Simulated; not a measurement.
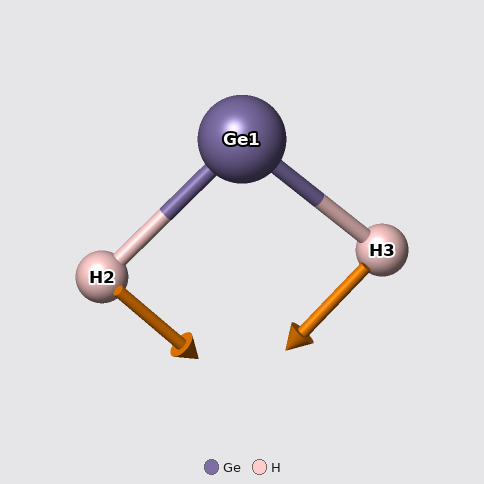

The arrows show one normal mode. Harmonic vibrations computed with RKS PBE0-D4/def2-TZVP at a stationary point of the same level.

**What kind of motion is it?**

Mostly H–Ge–H bending.

**Estimate its harmonic wavenumber.**

934 cm⁻¹; it is mode 1 of 3 counted from the lowest.

Run time: the PBE0-D4/def2-TZVP vibrational analysis behind this (3 atoms in its input) needed 2.3 s (wall time) on 2 threads of Arm Neoverse V1. The host was shared with other jobs. The program was a development build.
